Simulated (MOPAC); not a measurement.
Polarizability calculation, with input and output: C3H5Al

- system: C3H5Al
- method: PM7, closed shell, dispersion built in (MOPAC 23.2.5)

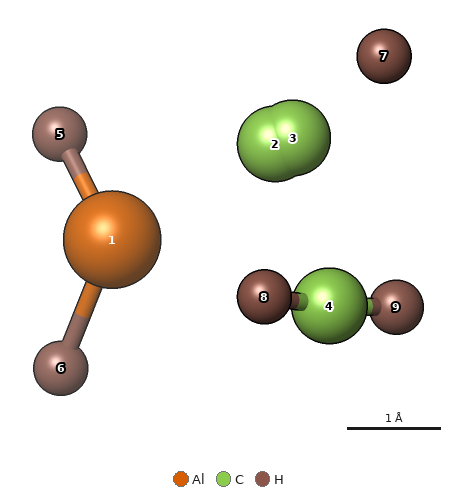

Fig. 1: The structure as given in the input (ball-and-stick view, seen at a tilt; atoms are numbered from 1 in the order of the input). Sticks mark near contacts. Bond lengths as drawn: Al–H 1.49 to 1.59 Å, C–C 0.20 Å and C–H 0.92 to 0.96 Å.

### Input file (run.mop)
```
ITRY=100 STATIC 1SCF SHIFT=-20 PM7 AUX(PRECISION=6) THREADS=1


Al  1.18072 1  0.10863 1 -0.06364 1
C   3.97057 1  0.92350 1  0.10652 1
C   4.11898 1  0.99856 1 -0.00476 1
C   4.76018 1 -0.86479 1 -0.21306 1
H   0.31401 1  1.31002 1  0.09222 1
H   0.32171 1 -1.21517 1 -0.23398 1
H   5.72858 1  1.74600 1  0.16483 1
H   4.80248 1 -0.95103 1  0.74539 1
H   4.80008 1 -0.71000 1 -1.11992 1
```

Hardware: 1 thread of Arm Neoverse V1, 24 GiB of memory available, shared host.

Run as:
```bash
obabel -:"[AlH2][C]1=CC1" --gen3d -omop -xk "ITRY=100 STATIC 1SCF SHIFT=-20 PM7 AUX(PRECISION=6) THREADS=1" -O run.mop
mopac run.mop
```

### Output
```
MOPAC v23.2.5
PM7 CALCULATION RESULTS

 *  PM7        - The PM7 Hamiltonian to be used
 *  STATIC     - CALCULATE STATIC FIELD POLARIZABILITIES
 *  1SCF       - DO 1 SCF AND THEN STOP
 *  THREADS=1  - MULTI-THREADING NOT USED
 *  SHIFT      - A DAMPING FACTOR OF  -20.00 DEFINED
 *  ITRY=      - DO A MAXIMUM OF   100 ITERATIONS FOR SCF
 *  AUX        - OUTPUT AUXILIARY INFORMATION
ITRY=100 STATIC 1SCF SHIFT=-20 PM7 AUX(PRECISION=6) THREADS=1

   ATOM   CHEMICAL          X               Y               Z
  NUMBER   SYMBOL      (ANGSTROMS)     (ANGSTROMS)     (ANGSTROMS)

     1      Al          1.18072000  *   0.10863000  *  -0.06364000  *
     2       C          3.97057000  *   0.92350000  *   0.10652000  *
     3       C          4.11898000  *   0.99856000  *  -0.00476000  *
     4       C          4.76018000  *  -0.86479000  *  -0.21306000  *
     5       H          0.31401000  *   1.31002000  *   0.09222000  *
     6       H          0.32171000  *  -1.21517000  *  -0.23398000  *
     7       H          5.72858000  *   1.74600000  *   0.16483000  *
     8       H          4.80248000  *  -0.95103000  *   0.74539000  *
     9       H          4.80008000  *  -0.71000000  *  -1.11992000  *

          CARTESIAN COORDINATES

    NO.       ATOM           X           Y           Z

     1        Al          1.1807      0.1086     -0.0636
     2         C          3.9706      0.9235      0.1065
     3         C          4.1190      0.9986     -0.0048
     4         C          4.7602     -0.8648     -0.2131
     5         H          0.3140      1.3100      0.0922
     6         H          0.3217     -1.2152     -0.2340
     7         H          5.7286      1.7460      0.1648
     8         H          4.8025     -0.9510      0.7454
     9         H          4.8001     -0.7100     -1.1199

           Empirical Formula: C3 H5 Al  =     9 atoms

      MOLECULAR POINT GROUP   :   Cs

      RHF CALCULATION, NO. OF DOUBLY OCCUPIED LEVELS = 10

 ALL CONVERGERS ARE NOW FORCED ON
 SHIFT=10, PULAY ON, CAMP-KING ON
 AND ITERATION COUNTER RESET

 -------------------------------------------------------------------------------
 ITRY=100 STATIC 1SCF SHIFT=-20 PM7 AUX(PRECISION=6) THREADS=1

     1SCF WAS SPECIFIED, SO BFGS WAS NOT USED
     SCF FIELD WAS ACHIEVED

                              PM7 CALCULATION

          FINAL HEAT OF FORMATION =    2322273.65309 KCAL/MOL = 9716392.96452 KJ/MOL

          Calculated Heat of Formation is very large, re-run using keyword 'CHECK'

          COSMO AREA              =        132.40 SQUARE ANGSTROMS
          COSMO VOLUME            =        119.69 CUBIC ANGSTROMS

          IONIZATION POTENTIAL    =         10.407268 EV
          HOMO LUMO ENERGIES (EV) =        -10.407 -5.243
          NO. OF FILLED LEVELS    =         10
          MOLECULAR WEIGHT        =         68.0540         POINT GROUP:  Cs

          MOLECULAR DIMENSIONS (Angstroms)

            Atom       Atom       Distance
            H     7    H     6     6.17753
            H     5    H     9     4.16903
            H     5    H     8     1.83151

          SCF CALCULATIONS        =          1

          WALL-CLOCK TIME         =      0.023 SECONDS
          COMPUTATION TIME        =      0.022 SECONDS

   ATOM   CHEMICAL          X               Y               Z
  NUMBER   SYMBOL      (ANGSTROMS)     (ANGSTROMS)     (ANGSTROMS)

     1      Al          1.18072000  *   0.10863000  *  -0.06364000  *
     2       C          3.97057000  *   0.92350000  *   0.10652000  *
     3       C          4.11898000  *   0.99856000  *  -0.00476000  *
     4       C          4.76018000  *  -0.86479000  *  -0.21306000  *
     5       H          0.31401000  *   1.31002000  *   0.09222000  *
     6       H          0.32171000  *  -1.21517000  *  -0.23398000  *
     7       H          5.72858000  *   1.74600000  *   0.16483000  *
     8       H          4.80248000  *  -0.95103000  *   0.74539000  *
     9       H          4.80008000  *  -0.71000000  *  -1.11992000  *

                             CARTESIAN COORDINATES

   1   Al        1.180720000     0.108630000    -0.063640000
   2    C        3.970570000     0.923500000     0.106520000
   3    C        4.118980000     0.998560000    -0.004760000
   4    C        4.760180000    -0.864790000    -0.213060000
   5    H        0.314010000     1.310020000     0.092220000
   6    H        0.321710000    -1.215170000    -0.233980000
   7    H        5.728580000     1.746000000     0.164830000
   8    H        4.802480000    -0.951030000     0.745390000
   9    H        4.800080000    -0.710000000    -1.119920000

           Empirical Formula: C3 H5 Al  =     9 atoms

      MOLECULAR POINT GROUP   :   Cs

                  EIGENVALUES
 -40.03916 -27.58814 -23.61005 -23.20785 -21.34609 -18.20732 -15.97578 -14.31571
 -11.88394 -10.40727  -5.24330  -2.71674  -0.14567   1.81383   2.97987   3.16210
   3.63839   3.67803   3.96205   5.12226   5.29766  25.65234  25.81472  26.29581
  27.51371  28.01737

              NET ATOMIC CHARGES AND DIPOLE CONTRIBUTIONS

  ATOM NO.   TYPE          CHARGE      No. of ELECS.   s-Pop       p-Pop       d-Pop
    1         Al          -2.425607        5.4256     0.03078     5.33067     0.06416
    2          C           0.181310        3.8187     0.99745     2.82124
    3          C          -0.035673        4.0357     0.98778     3.04790
    4          C          -0.014705        4.0147     1.23186     2.78285
    5          H           0.698113        0.3019     0.30189
    6          H           0.713771        0.2862     0.28623
    7          H           0.558351        0.4416     0.44165
    8          H           0.166671        0.8333     0.83333
    9          H           0.157770        0.8422     0.84223
 DIPOLE           X         Y         Z       TOTAL
 POINT-CHG.    13.661     3.038     0.547    14.006
 HYBRID         2.981     0.009    -0.021     2.981
 SUM           16.642     3.047     0.526    16.927

          ATOMIC ORBITAL ELECTRON POPULATIONS

     Atom    s        px        py        pz      x^2-y^2     xz        z^2       yz        xy
    1 Al   0.03078   1.70763   1.62942   1.99362   0.00695   0.00155   0.01461   0.00105   0.04000
    2  C   0.99745   0.92657   0.92759   0.96707
    3  C   0.98778   1.02985   0.98981   1.02824
    4  C   1.23186   0.70049   0.99859   1.08376
    5  H   0.30189
    6  H   0.28623
    7  H   0.44165
    8  H   0.83333
    9  H   0.84223

    THE F-F METHOD IS PERFORMED USING BOTH AN ENERGY
    AND DIPOLE MOMENT EXPANSION.  THESE RESULTS ARE
    LISTED BELOW AS "H.o.F." AND "Dipole", RESPECTIVELY.

          MOLECULAR WEIGHT =   68.05

          ROTATIONAL CONSTANTS IN CM(-1)

          A =    0.44304173   B =    0.09197836   C =    0.07747549

           PRINCIPAL MOMENTS OF INERTIA IN UNITS OF 10**(-40)*GRAM-CM**2

          A =       63.1831   B =      304.3406   C =      361.3111

 ROTATION MATRIX FOR ORIENTATION OF MOLECULE:

         0.999850   -0.017093    0.002726
         0.017306    0.990114   -0.139192
        -0.000319    0.139218    0.990262

          CARTESIAN COORDINATES

    NO.       ATOM         X         Y         Z

     1        Al       -1.7936   -0.0937   -0.0011
     2         C        1.0099    0.6891    0.0616
     3         C        1.1596    0.7454   -0.0586
     4         C        1.7685   -1.1395   -0.0038
     5         H       -2.6395    1.1323   -0.0163
     6         H       -2.6754   -1.4135    0.0121
     7         H        2.7818    1.4815    0.0096
     8         H        1.8090   -1.0922    0.9574
     9         H        1.8114   -1.1132   -0.9233

 ALL CONVERGERS ARE NOW FORCED ON
 SHIFT=10, PULAY ON, CAMP-KING ON
 AND ITERATION COUNTER RESET

 ENERGY OF "REORIENTED" SYSTEM WITHOUT FIELD:  2322273.65308 Kcal/mol

 APPLIED ELECTRIC FIELD MAGNITUDE:         0.10284 VOLTS PER ANGSTROM
    Step  1 of 36 done (+X)
    Step  2 of 36 done (-X)
    Step  3 of 36 done (+2X)
    Step  4 of 36 done (-2X)
    Step  5 of 36 done (+Y)
    Step  6 of 36 done (-Y)
    Step  7 of 36 done (+2Y)
    Step  8 of 36 done (-2Y)
    Step  9 of 36 done (+Y+X)

                     H.o.F.         Dipole

     X             -6.004198      -6.004545
     Y             -1.132711      -1.132194
     X             -0.054578      -0.054016

 MAGNITUDE:         6.110353       6.110593  (A.U.)
                   15.530968      15.531578  (DEBYE)

 Polarizability Tensor from Heat of Formation:

                     1          2          3
 ------------------------------------------
          1  56.769245
          2  34.514942  81.840425
          3  -0.330843   0.755793  53.741956

    ROOT NO.    1           2           3

            32.56052    53.76188   106.02923

         1  -0.81839    -0.03194    -0.57377
         2   0.57370     0.01236    -0.81897
         3  -0.03325     0.99941    -0.00821

 Polarizability Tensor from Dipole Moment:

                     1          2          3
 ------------------------------------------
          1  56.672159
          2  34.529327  81.770812
          3  -0.231008   0.727946  53.634516

    ROOT NO.    1           2           3

            32.46501    53.64781   105.96467

         1  -0.81858    -0.02856    -0.57369
         2   0.57368     0.00919    -0.81903
         3  -0.02866     0.99955    -0.00886

 Average Polarizability from:     H.o.F         Dipole
                               64.117209      64.025829  A.U.
                                9.500888       9.487347  ANG.**3
                            1.900126D-23   1.897418D-23  ESU

 *                    *
 * JOB ENDED NORMALLY *
 *                    *

 TOTAL JOB TIME:             0.12 SECONDS

 == MOPAC DONE ==
```

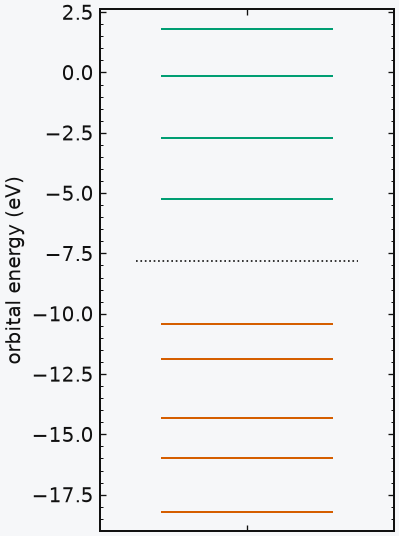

Fig. 2: Orbital energies near the frontier; the dotted line parts filled from empty levels, and levels within 0.02 eV of each other stand side by side. Highest filled −10.41 eV, lowest empty −5.24 eV, 5.17 eV apart.

### Key numbers

```tsv
quantity	value
outcome	converged
heat of formation	2322273.65 kcal/mol
basis functions	26
HOMO	−10.41 eV
LUMO	−5.24 eV
dipole moment	16.93 D
peak memory	0.12 GiB
```

Settings noted for this run: itry; shift. These settings are looser than, or depart from, a standard set-up, so the numbers are not reference values for this system. Also noted for this run: atoms overlap at the start. MOPAC's energies along a path are heats of formation.
